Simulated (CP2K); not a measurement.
# N 1s spectrum of 1,3,4-oxadiazole

The N K edge of one free molecule of 1,3,4-oxadiazole (C₂H₂N₂O), computed by linear-response time-dependent DFT in CP2K (PBE with 45 % exact exchange, aug-cc-pVDZ basis) at a relaxed geometry; the core level is corrected by the GW2X method. Each line is drawn as a Gaussian of 0.6 eV full width. The dashed line marks the ionisation threshold.

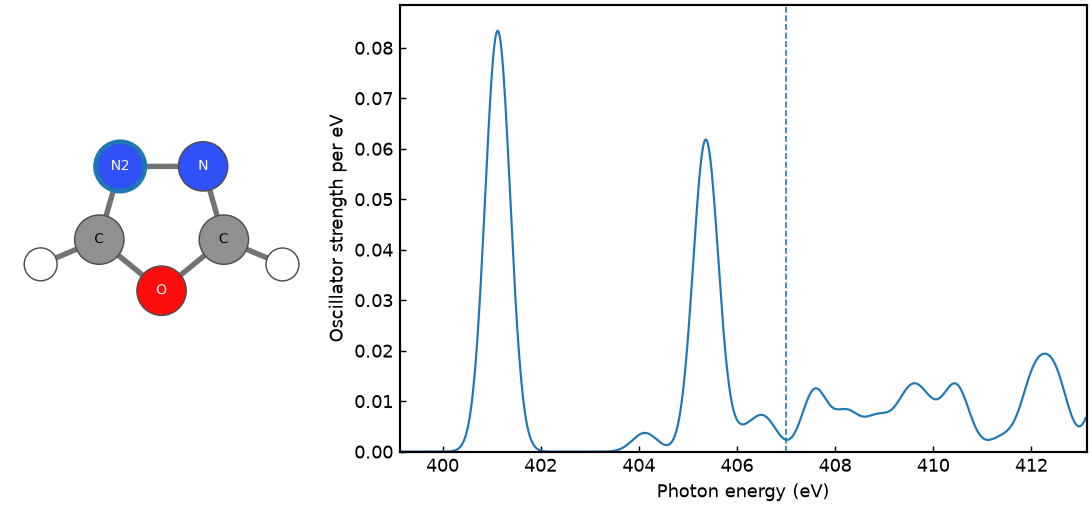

The first maximum lies at 401.1 eV, 5.9 eV below the threshold at 407.0 eV. N2 stands for two atoms with the same bonds; the curves are for one atom. Vibrations are left out, and the scale can be off by about 1 eV. Past the threshold the finite basis replaces the continuum by separate lines, which shouldn't be read one by one.

Measured cost: 13 s on 2 threads of Arm Neoverse V2, shared host (CP2K, core-level spectrum, PBEh(45%), all-electron, C2H2N2O, 7 atoms, basis aug-cc-pVDZ).
